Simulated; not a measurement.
## CsSnH3 (model cell, started as cubic perovskite with Sn in the octahedra): following an unstable mode

Which phase does CsSnH3 (model cell, started as cubic perovskite with Sn in the octahedra) fall into along its unstable mode, and how much energy does it gain?

Calculated with an electronic-structure code; DFT PBEsol, scalar-relativistic, plane waves, PAW.

The structure was built from a prototype and need not be the compound's stable phase.

### 1. Starting point

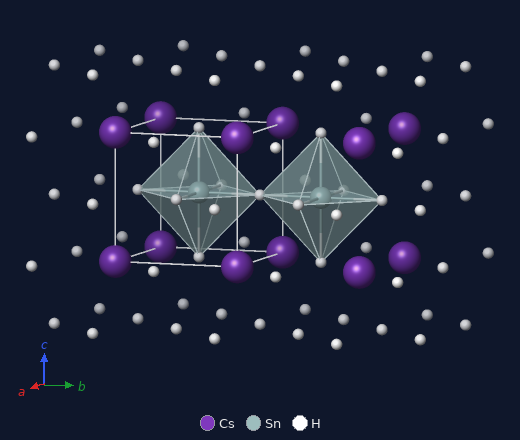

Start, viewed slightly off an axis; caesium purple, tin teal, hydrogen white. 1×2×1 cells are drawn. Some periodic images of atoms are drawn too.

### 2. Phonons on a q mesh

The cell comes from relaxations at this level that are not shown. Stability and thermal properties need the whole zone. Linear response on a 4×4×4 q mesh gives force constants as far as a supercell of that size would.

The input, input.yaml:

```yaml
crystal:
  lattice:
    - [4.4041233197, 0.0, 0.0]
    - [0.0, 4.4041233197, 0.0]
    - [0.0, 0.0, 4.4041233197]
  atoms:
    - { symbol: Cs, position: [0.0, 0.0, 0.0] }
    - { symbol: Sn, position: [0.5, 0.5, 0.5] }
    - { symbol: H, position: [0.5, 0.5, 0.0] }
    - { symbol: H, position: [0.5, 0.0, 0.5] }
    - { symbol: H, position: [0.0, 0.5, 0.5] }
kpoints:
  mp_grid: { grid: [8, 8, 8] }
hamiltonian:
  xc: pbesol
scf:
  occupations: { method: methfessel_paxton, width: 0.2 }
output:
  eigenvalues: true
phonons:
  method: dfpt
  qmesh: [4, 4, 4]
  temperatures: { t_max: 1000, t_step: 50 }
  qpath:
    path:
      - [[0.0, 0.0, 0.0], [0.0, 0.5, 0.0], [0.5, 0.5, 0.0], [0.0, 0.0, 0.0], [0.5, 0.5, 0.5], [0.0, 0.5, 0.0]]
      - [[0.5, 0.5, 0.5], [0.5, 0.5, 0.0]]
    npoints: 10
```

Started as:

```sh
$ dft run input.yaml --threads 8 --pin off --max-ram 14336MiB --backend cpu --events-out ev --progress --plain --runs-dir out
```

Numbers of over 12 decimals in the logs are rounded to 6 here.

The program printed:

```text
Engine: dft, aarch64-unknown-linux-gnu
Pseudopotentials: kind: paw
Pseudopotential: Cs, paw, valence charge 9, recommended cutoff 420 eV (normal), Cs.paw
Pseudopotential: Sn, paw, valence charge 14, recommended cutoff 420 eV (normal), Sn.paw
Pseudopotential: H, paw, valence charge 1, recommended cutoff 420 eV (normal), H.paw
Functional definition: PBEsol
  exchange = pbesol_x
  correlation = pbesol_c
Crystal: 5 atoms, lattice volume = 85.424 Å³
Basis set: ecut = 420 eV, 1743 PW (Γ), exchange–correlation on 60×60×60 points (8 copies of the dense FFT grid, shifted against one another)
Bands: 18, of which v1, the nominal top of the filled ones, is band 13 counted from 1 (12 counted from 0)
Symmetry: 48 space group operations
k-points: 35 of 512
Non-local potential: Cs, projectors of the file, l = 0: 3, l = 1: 2, l = 2: 2, l = 3: 2
Non-local potential: Sn, projectors of the file, l = 0: 2, l = 1: 2, l = 2: 2, l = 3: 2
Non-local potential: H, projectors of the file, l = 0: 2, l = 1: 1
PAW form: soft (Blöchl's): semilocal exchange-correlation on the pseudo side does not see the compensation charge
PAW frozen core: Cs, regenerated for the run's functional, and the local potential with it (the file was generated under x = pbe(κ = 0.804, μ = 0.219515), c = pbe(β = 0.066725))
PAW frozen core: Sn, regenerated for the run's functional, and the local potential with it (the file was generated under x = pbe(κ = 0.804, μ = 0.219515), c = pbe(β = 0.066725))
PAW one-centre angular grid: Cs, 194 points (default); XC on 64 Gauss nodes
PAW one-centre angular grid: Sn, 590 points (default); XC on 64 Gauss nodes
PAW one-centre angular grid: H, 110 points (default); XC on 64 Gauss nodes
Initial density: superposition of atomic densities (neutral atoms: chi_scale 0, normalization atom), corrected by the library's trained network
Initial wavefunctions: pseudopotential atomic-orbital guess
Functional: x = pbesol(κ = 0.804, μ = 0.123457), c = pbesol(β = 0.046)
SCF iter   1: F=—  HF=-11582.335047 eV  |F-HF|=—  |Δ(HF+E_count)|=         —  Δρ=7.16e-3  dr2=4.12e-2  ethr=1.77e-3  ⟨swp⟩=6.3  Hψ=3256  notcnv=0
preconditioner: auto → Kerker (q_TF=auto, 2.238 Å⁻¹)  [metal: Δε(μ)=0.058 eV  Ē_g=9.847 eV  σ=0.200 eV  W_gap=0.24  n_scr=18 (ndim 8)  ℏωp=15.0 eV  f_vac=0.000  D(μ)=1.26/eV (n_scr^D=6)]
SCF iter   2: F=—  HF=-11582.324229 eV  |F-HF|=—  |Δ(HF+E_count)|=   1.08e-2  S|Δr|=    0.00e0  Δρ=3.43e-3  dr2=1.08e-2  ethr=1.58e-4  ⟨swp⟩=1.0  Hψ=910  notcnv=0
SCF iter   3: F=—  HF=-11582.320624 eV  |F-HF|=—  |Δ(HF+E_count)|=   3.60e-3  S|Δr|=    0.00e0  Δρ=5.13e-4  dr2=5.82e-4  ethr=4.14e-5  ⟨swp⟩=2.0  Hψ=730  notcnv=0
SCF iter   4: F=—  HF=-11582.320473 eV  |F-HF|=—  |Δ(HF+E_count)|=   1.51e-4  S|Δr|=    0.00e0  Δρ=2.22e-4  dr2=7.96e-5  ethr=2.24e-6  ⟨swp⟩=2.1  Hψ=1053  notcnv=0
SCF iter   5: F=—  HF=-11582.320430 eV  |F-HF|=—  |Δ(HF+E_count)|=   4.32e-5  S|Δr|=    0.00e0  Δρ=8.65e-5  dr2=9.08e-6  ethr=3.06e-7  ⟨swp⟩=2.2  Hψ=1034  notcnv=0
SCF iter   6: F=—  HF=-11582.320429 eV  |F-HF|=—  |Δ(HF+E_count)|=   1.24e-6  S|Δr|=    0.00e0  Δρ=2.58e-5  dr2=4.98e-7  ethr=3.49e-8  ⟨swp⟩=2.2  Hψ=1004  notcnv=0
SCF iter   7: F=—  HF=-11582.320430 eV  |F-HF|=—  |Δ(HF+E_count)|=   1.34e-6  S|Δr|=    0.00e0  Δρ=4.25e-6  dr2=1.88e-8  ethr=1.92e-9  ⟨swp⟩=2.1  Hψ=885  notcnv=0
SCF iter   8: F=—  HF=-11582.320430 eV  |F-HF|=—  |Δ(HF+E_count)|=   7.00e-9  S|Δr|=    0.00e0  Δρ=1.05e-6  dr2=1.45e-9  ethr=7.22e-11  ⟨swp⟩=2.5  Hψ=1016  notcnv=0
SCF iter   9: F=—  HF=-11582.320430 eV  |F-HF|=—  |Δ(HF+E_count)|=   1.11e-9  S|Δr|=    0.00e0  Δρ=3.03e-7  dr2=1.32e-10  ethr=5.59e-12  ⟨swp⟩=2.0  Hψ=912  notcnv=0
SCF iter  10: F=-11582.320430 eV  HF=-11582.320430 eV  |F-HF|=1.82e-12  |Δ(HF+E_count)|=  5.82e-11  S|Δr|=    0.00e0  Δρ=4.18e-8  dr2=1.50e-12  ethr=1.00e-12  ⟨swp⟩=7.6  Hψ=3855  notcnv=0
SCF 1 converged in 10 iterations: F = -11582.320430 eV  dr2 = 1.50e-12
  greatest PAW one-centre occupation: 0.992 electrons in one spin orbital (limit 2), on the Sn atom at site 1 (counted from 0), in its partial waves of l = 2
Initial density: read from a saved state, or passed on in memory by an earlier SCF of this step, an earlier step, the calling program or the single point that the run made first
iter 1 solved again at ethr=7.23e-7 eV; its pass at ethr=3.10e-3 eV (dr2=1.88e-4 eV) is discarded
SCF iter   1: F=—  HF=-11582.320432 eV  |F-HF|=—  |Δ(HF+E_count)|=         —  Δρ=2.80e-6  dr2=3.60e-9  ethr=7.23e-7  ⟨swp⟩=3.3  Hψ=5058  notcnv=0
eigensolver tolerance schedule: the retry pair's looser diagonalisation over-reported the residual by 52159.12 of it (diagonalisation noise at an unbounded share of the residual, at the tolerance the schedule requests for it); recorded, not acted on — ethr = c·dr2/N_el stays at c = 1.0e-1
preconditioner: auto → Kerker (q_TF=auto, 2.238 Å⁻¹)  [metal: Δε(μ)=0.061 eV  Ē_g=9.865 eV  σ=0.200 eV  W_gap=0.25  n_scr=18 (ndim 8)  ℏωp=15.0 eV  f_vac=0.000  D(μ)=1.09/eV (n_scr^D=6)]
SCF iter   2: F=—  HF=-11582.320430 eV  |F-HF|=—  |Δ(HF+E_count)|=   1.57e-6  S|Δr|=    0.00e0  Δρ=1.78e-6  dr2=1.39e-9  ethr=1.39e-11  ⟨swp⟩=3.5  Hψ=1624  notcnv=0
SCF iter   3: F=—  HF=-11582.320430 eV  |F-HF|=—  |Δ(HF+E_count)|=  7.99e-10  S|Δr|=    0.00e0  Δρ=1.05e-6  dr2=4.76e-10  ethr=5.34e-12  ⟨swp⟩=2.0  Hψ=805  notcnv=0
SCF iter   4: F=—  HF=-11582.320430 eV  |F-HF|=—  |Δ(HF+E_count)|=  3.35e-10  S|Δr|=    0.00e0  Δρ=4.14e-7  dr2=7.53e-11  ethr=1.83e-12  ⟨swp⟩=2.0  Hψ=837  notcnv=0
SCF iter   5: F=—  HF=-11582.320430 eV  |F-HF|=—  |Δ(HF+E_count)|=  2.55e-11  S|Δr|=    0.00e0  Δρ=2.99e-7  dr2=4.03e-11  ethr=1.00e-12  ⟨swp⟩=1.0  Hψ=630  notcnv=0
SCF iter   6: F=—  HF=-11582.320430 eV  |F-HF|=—  |Δ(HF+E_count)|=  9.09e-12  S|Δr|=    0.00e0  Δρ=2.28e-7  dr2=2.38e-11  ethr=1.00e-12  ⟨swp⟩=1.0  Hψ=630  notcnv=0
SCF iter   7: F=—  HF=-11582.320430 eV  |F-HF|=—  |Δ(HF+E_count)|=  3.64e-12  S|Δr|=    0.00e0  Δρ=1.85e-7  dr2=1.57e-11  ethr=1.00e-12  ⟨swp⟩=1.0  Hψ=630  notcnv=0
SCF iter   8: F=-11582.320430 eV  HF=-11582.320430 eV  |F-HF|=5.46e-12  |Δ(HF+E_count)|=  1.09e-11  S|Δr|=    0.00e0  Δρ=1.36e-7  dr2=8.52e-12  ethr=1.00e-12  ⟨swp⟩=1.0  Hψ=1400  notcnv=0
SCF 2 converged in 8 iterations: F = -11582.320430 eV  dr2 = 8.52e-12
phonons: the bands overlap, so this run is a metal and interpolates without the dipole-dipole term. If the crystal is really an insulator or semiconductor, its LO-TO splitting is missing
NSCF: frozen V_eff on 35 k-points
NSCF: frozen V_eff on 125 k-points
DFPT response loops at q = (0, 0, 0) (fractional): preconditioner auto → Kerker (q_TF=auto, 2.238 Å⁻¹) (partly filled bands, converged f_vac=0.000); β = 1.00, the filter's whole step (`scf.mixing.beta` (0.50) is not read by the response loops under this deck's `scf.mixing.preconditioner`; to damp them name `kerker` or `kerker_dos`, under which they read `scf.mixing.beta`, and type it under 1.00, their step now; both keys bind the ground state too); Broyden in place of MSR1
NSCF: frozen V_eff on 400 k-points
DFPT response loops at q = (0, 0, 0.25) (fractional): mixed as the last ones told, above
NSCF: frozen V_eff on 250 k-points
DFPT response loops at q = (0, 0, -0.5) (fractional): mixed as the last ones told, above
NSCF: frozen V_eff on 640 k-points
DFPT response loops at q = (0, 0.25, 0.25) (fractional): mixed as the last ones told, above
NSCF: frozen V_eff on 400 k-points
DFPT response loops at q = (0, 0.25, -0.5) (fractional): mixed as the last ones told, above
NSCF: frozen V_eff on 250 k-points
DFPT response loops at q = (0, -0.5, -0.5) (fractional): mixed as the last ones told, above
NSCF: frozen V_eff on 1024 k-points
DFPT response loops at q = (0.25, 0.25, 0.25) (fractional): mixed as the last ones told, above
NSCF: frozen V_eff on 640 k-points
DFPT response loops at q = (0.25, 0.25, -0.5) (fractional): mixed as the last ones told, above
NSCF: frozen V_eff on 400 k-points
DFPT response loops at q = (0.25, -0.5, -0.5) (fractional): mixed as the last ones told, above
NSCF: frozen V_eff on 250 k-points
DFPT response loops at q = (-0.5, -0.5, -0.5) (fractional): mixed as the last ones told, above
SCF converged after 10 iterations
Stability not checked: this state was not tested for a lower state beside it, because cold or Methfessel-Paxton smearing, or corrected tetrahedra, fill the levels in a way that the test cannot read (fill_not_monotonic; see scf.lower_state_search)
Free energy (F): -11582.320430 eV
Harris-Foulkes:  -11582.320430 eV  (|F-HF|=1.82e-12)
Internal energy: -11582.321466 eV  (E = F + TS)
E sigma→0 (E₀):  -11582.320689 eV
Entropy (-TS):   0.001036 eV (0.207 meV/atom)
Fermi energy:    7.490786 eV
--- Per-component energies (eV) ---
  E_band       = -159.421663
  E_kinetic    = 368.256990
  E_local      = -1358.854795  (includes V_loc(G=0)·N_el)
  E_nonlocal   = 4.349716
  E_hartree    = 730.646645
  E_xc         = -578.860546
  E_vxc        = -258.113438  (∫ρ·V_xc dr)
  E_paw        = -9048.853207  (= ΣΔE_a)
  E_vpaw       = -376.350398  (= ΣTr[D̂ρ^β])
  E_aug_tail   = -0.003013  (compensation charges beyond the density's cutoff)
  E_ewald      = -1699.432257
  E_core_change = 0.429000  (= ΣΔE_core)
  E_smearing   = 0.001036  (= −TS)
  E_closure    = 0.000000  (closes the sum)
  Σ components = -11582.320430   (vs F -11582.320430, Δ=0.00e0)
--- Band table (eV; the first three rows and the last of 35) ---
  k-point 0: bands = [... 9 lower, -1.7303, 4.5845, 4.5845, 7.9280, 7.9280, 7.9280, 9.7601, 11.8409, ... 1 higher]
  k-point 1: bands = [... 9 lower, -1.3395, 4.2327, 4.6351, 7.7777, 7.8493, 7.8493, 10.5680, 11.3717, ... 1 higher]
  k-point 2: bands = [... 9 lower, -0.7974, 3.3495, 4.7657, 7.6555, 7.6555, 8.0138, 10.5425, 11.8347, ... 1 higher]
  k-point 34: bands = [... 9 lower, 0.7723, 2.0794, 2.0794, 2.0794, 12.0839, 12.0839, 12.0839, 13.9266, ... 1 higher]
--- Phonons (Γ-DFPT): 4 representative perturbations + reference (Σ response iterations 13) ---
  ASR residual: 5.207e-5 → 0.000e0 eV/Å²; symmetrization residual: 8.491e-7 eV/Å²
  ASR residual per site (eV/Å²): 7.04e-6 5.21e-5 5.28e-6 5.28e-6 5.28e-6
  Γ frequencies (cm⁻¹): -1375.13 -1375.13 -1375.13 0.00 0.00 0.00 85.91 85.91 85.91 615.10 615.10 615.10 626.17 626.17 626.17
--- Phonons (arbitrary-q DFPT): 10 irreducible q on the 4×4×4 mesh ---
  q = [0.0000, 0.0000, 0.0000] (star 1, of the zone-centre solve; hermiticity 2.44e-7, symmetrization 7.22e-12): -1375.13 -1375.13 -1375.13 -0.00 0.00 0.00 85.91 85.91 85.91 615.10 615.10 615.10 626.17 626.17 626.17
  q = [0.0000, 0.0000, 0.2500] (star 6, 9 solved perturbations in 1560 linear systems a pass and spin channel, the states on 200 of 512 k-point pairs; hermiticity 1.90e-7, symmetrization 9.63e-12): -1286.27 -1286.27 32.17 32.17 43.32 81.37 81.37 95.26 517.82 576.34 615.08 615.08 623.89 623.89 662.87
  q = [0.0000, 0.0000, -0.5000] (star 3, 9 solved perturbations in 975 linear systems a pass and spin channel, the states on 125 of 512 k-point pairs; hermiticity 4.86e-8, symmetrization 1.18e-13): -1263.40 -1263.40 56.59 56.59 68.90 71.43 71.43 107.13 605.36 605.36 613.42 625.32 625.32 641.39 818.56
  q = [0.0000, 0.2500, 0.2500] (star 12, 9 solved perturbations in 2460 linear systems a pass and spin channel, the states on 320 of 512 k-point pairs; hermiticity 1.93e-7, symmetrization 9.96e-13): -1262.72 27.91 45.06 61.93 80.07 90.56 104.51 470.23 519.41 551.37 607.39 617.69 619.90 673.13 685.51
  q = [0.0000, 0.2500, -0.5000] (star 12, 15 solved perturbations on 200 of 512 k-point pairs; hermiticity 7.87e-8, symmetrization 3.67e-14): -1290.10 51.49 51.78 56.18 78.85 103.47 116.59 515.57 515.73 573.11 593.13 606.23 618.59 697.78 832.50
  q = [0.0000, -0.5000, -0.5000] (star 3, 9 solved perturbations in 975 linear systems a pass and spin channel, the states on 125 of 512 k-point pairs; hermiticity 5.75e-8, symmetrization 3.35e-13): -1390.72 49.00 49.00 56.20 85.98 123.70 123.70 500.15 524.68 524.68 587.00 587.00 687.38 744.02 877.87
  q = [0.2500, 0.2500, 0.2500] (star 8, 4 solved perturbations in 1376 linear systems a pass and spin channel, the states on 512 of 512 k-point pairs; hermiticity 1.09e-7, symmetrization 1.48e-11): 47.27 47.27 54.75 97.59 101.29 101.29 317.42 531.13 531.13 539.48 630.05 630.05 684.01 685.78 685.78
  q = [0.2500, 0.2500, -0.5000] (star 12, 9 solved perturbations in 2460 linear systems a pass and spin channel, the states on 320 of 512 k-point pairs; hermiticity 1.53e-7, symmetrization 1.04e-12): 47.15 52.20 60.81 97.77 103.85 118.74 298.01 513.04 513.59 540.94 647.97 674.12 675.51 685.02 852.24
  q = [0.2500, -0.5000, -0.5000] (star 6, 9 solved perturbations in 1560 linear systems a pass and spin channel, the states on 200 of 512 k-point pairs; hermiticity 8.77e-8, symmetrization 2.01e-13): 56.28 56.28 60.20 100.84 121.83 121.83 387.20 498.04 512.56 512.56 660.84 660.84 729.12 787.29 892.45
  q = [-0.5000, -0.5000, -0.5000] (star 1, 4 solved perturbations in 350 linear systems a pass and spin channel, the states on 125 of 512 k-point pairs; hermiticity 2.49e-8, symmetrization 6.07e-12): 63.03 63.03 63.03 119.42 119.42 119.42 495.75 495.75 495.75 525.00 715.03 715.03 715.03 901.09 901.09
  sum rule: each row above includes the acoustic sum rule's correction from the zone centre's row sums; it moved no ω² by more than (1.19 cm⁻¹)²
  mesh force constants: q→R imaginary residual 1.61e-18; ASR residual 5.207e-5 → 0.000e0 eV/Å²; symmetrization residual 4.441e-15 eV/Å²
  interpolated dispersion: 62 rows × 15 modes
  density of states and harmonic sums: on the 16×16×16 q-mesh, interpolated from the force constants of a 4×4×4 supercell (no non-analytic term)
  largest difference from the sums on the solved wave vectors: F 3.65e-2 eV, S 8.04e-5 and C_V 4.51e-5 eV/K
  zero-point energy: 0.330488 eV/cell   skipped modes (ω ≤ 0): 223, of them read as no rigid motion or as one in doubt: 220 (1.312e0 modes/cell left out, lowest -1390.72 cm⁻¹)   left out of the sums: 8.75e-2 of the cell's modes: C_V's classical limit lies that fraction below 3 k_B per atom; for a crystal, a wire or a layer, F and S can be off by more, and a phonons.interpolated_qmesh denser along its periods is the remedy for the sampling
```

The job ended after 3.5 min (8 threads of Arm Neoverse V2, shared host; peak memory 2.1 GiB).

This step gave:

```
volume per atom                                         : 17.08 Å³
gap on the k-mesh                                       : 0 eV
sum-rule residual before enforcement                    : 5.21e-5 eV/Å²
lowest frequency on the path                            : -1391 cm⁻¹
point group                                             : m-3m
highest frequency on the path or at a solved wavevector : 945.8 cm⁻¹
highest optical mode at the zone centre (no LO-TO term) : 626.2 cm⁻¹
lowest optical zone-centre mode                         : -1375 cm⁻¹
lowest mode on the q mesh (acoustic modes at Γ apart)   : -1391 cm⁻¹
```

Frequencies (cm⁻¹) solved at each irreducible wavevector; negative means imaginary. Frequencies by wavevector, by row:

| q in reciprocal lattice units | star | mode 1 | mode 2 | mode 3 | mode 4 | mode 13 | mode 14 | mode 15 |
| --- | --- | --- | --- | --- | --- | --- | --- | --- |
| 0 0 0 | 1 | -1375 | -1375 | -1375 | 0 | 626.2 | 626.2 | 626.2 |
| 0 0 0.25 | 6 | -1286 | -1286 | 32.2 | 32.2 | 623.9 | 623.9 | 662.9 |
| 0 0 -0.5 | 3 | -1263 | -1263 | 56.6 | 56.6 | 625.3 | 641.4 | 818.6 |
| 0 0.25 0.25 | 12 | -1263 | 27.9 | 45.1 | 61.9 | 619.9 | 673.1 | 685.5 |
| 0 0.25 -0.5 | 12 | -1290 | 51.5 | 51.8 | 56.2 | 618.6 | 697.8 | 832.5 |
| 0 -0.5 -0.5 | 3 | -1391 | 49 | 49 | 56.2 | 687.4 | 744 | 877.9 |
| 0.25 0.25 0.25 | 8 | 47.3 | 47.3 | 54.8 | 97.6 | 684 | 685.8 | 685.8 |
| 0.25 0.25 -0.5 | 12 | 47.1 | 52.2 | 60.8 | 97.8 | 675.5 | 685 | 852.2 |
| 0.25 -0.5 -0.5 | 6 | 56.3 | 56.3 | 60.2 | 100.8 | 729.1 | 787.3 | 892.5 |
| -0.5 -0.5 -0.5 | 1 | 63 | 63 | 63 | 119.4 | 715 | 901.1 | 901.1 |

Interpolated from a 4×4×4 q mesh. The phonon branches at the labelled points (cm⁻¹):

| point | branch 1 | branch 2 | branch 3 | branch 4 | branch 12 | branch 13 | branch 14 | branch 15 |
| --- | --- | --- | --- | --- | --- | --- | --- | --- |
| Γ | -1375 | -1375 | -1375 | 0 | 615 | 626 | 626 | 626 |
| X | -1263 | -1263 | 57 | 57 | 625 | 625 | 641 | 819 |
| M | -1391 | 49 | 49 | 56 | 587 | 687 | 744 | 878 |
| Γ | -1375 | -1375 | -1375 | 0 | 615 | 626 | 626 | 626 |
| R | 63 | 63 | 63 | 119 | 715 | 715 | 901 | 901 |
| X | -1263 | -1263 | 57 | 57 | 625 | 625 | 641 | 819 |
| jump to R | 63 | 63 | 63 | 119 | 715 | 715 | 901 | 901 |
| M | -1391 | 49 | 49 | 56 | 587 | 687 | 744 | 878 |

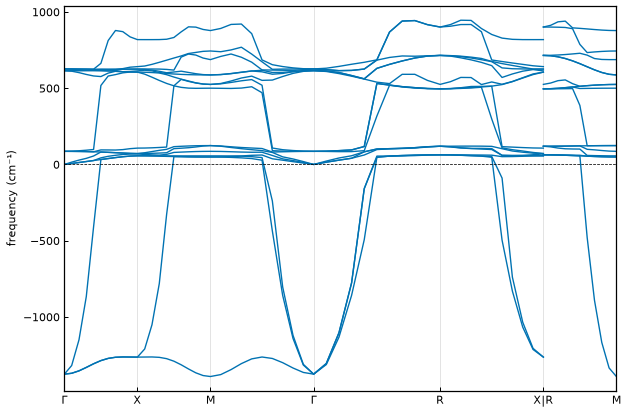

Phonon branches along the path.

Symmetry leaves 10 wavevectors to solve. The lowest mode among them, the acoustic zeros apart, lies at q = (0, -0.5, -0.5) and is imaginary, 1390.7i cm⁻¹, so the energy falls along it.

### 3. The mode frozen in, largest atomic shift 0 Å

The mode followed lies at Γ with frequency 1375.1i cm⁻¹ and is 3-fold degenerate, one of the unstable modes though not the softest. At small amplitude the distorted cell has space group no. 38 by a symmetry search on the positions. The undistorted cell that holds it gives the zero of energy on the same k mesh.

input.yaml, the sections that differ from step 2:

```yaml
output:
  forces: true
  stress: true
  eigenvalues: true
# crystal, kpoints, hamiltonian, scf: as in step 2
# phonons: removed
```

The program printed:

```text
[...]
Crystal: 5 atoms, lattice volume = 85.424 Å³
Basis set: ecut = 420 eV, 1743 PW (Γ), exchange–correlation on 60×60×60 points (8 copies of the dense FFT grid, shifted against one another)
Bands: 18, of which v1, the nominal top of the filled ones, is band 13 counted from 1 (12 counted from 0)
Symmetry: 48 space group operations
[...]
k-points: 35 of 512
[...]
k-point 0: bands = [... 9 lower, -1.7302, 4.5845, 4.5845, 7.9280, 7.9280, 7.9280, 9.7600, 11.8408, ... 1 higher]
  k-point 1: bands = [... 9 lower, -1.3395, 4.2327, 4.6351, 7.7776, 7.8492, 7.8492, 10.5680, 11.3717, ... 1 higher]
  k-point 2: bands = [... 9 lower, -0.7974, 3.3494, 4.7657, 7.6555, 7.6555, 8.0137, 10.5425, 11.8346, ... 1 higher]
  k-point 34: bands = [... 9 lower, 0.7721, 2.0794, 2.0794, 2.0794, 12.0839, 12.0839, 12.0839, 13.9266, ... 1 higher]
[key lines of the parts left out:]
SCF converged after 7 iterations
Free energy (F): -11582.320430 eV
Fermi energy:    7.490720 eV
P = ⅓ Tr σ = 0.0051 GPa (0.051 kbar)
```

It took 0.58 s on 8 threads; peak memory 0.47 GiB; 3.1 s of CPU time.

This step gave:

```yaml
pressure: 0.005062 GPa
energy_from_the_undistorted_cell: 0 meV/atom
```

The run ends at a pressure of 0.01 GPa.

(Continued in part 2 of 3.)

[Logs are printed without paths, hosts, clocks, repeated set-up lines and the standing remarks that a program may print on its own settings, such as how far it seeks lower states.]

[Hosts, paths, dates, database ids (printed as entryN), source tags and the programs' standing remarks are cut or masked in the printed files.]
